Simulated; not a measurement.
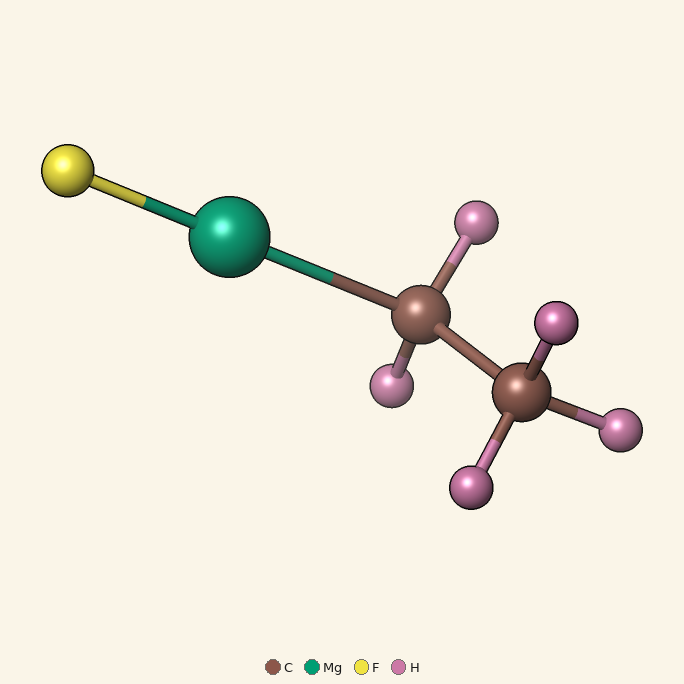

The geometry was computed by an optimisation with PBE-D4/def2-SVP. No frequency run is at hand to confirm it as a minimum. Level of theory: RKS PBE-D4/def2-SVP.

What is the dipole moment?

Answer. 2.17 D.

Estimate the dispersion correction.

Answer. −11.5 kJ/mol.

Timing: the run behind this (9 atoms in its input) took 6.5 s on 4 threads (processor not recorded). The program was a development build.
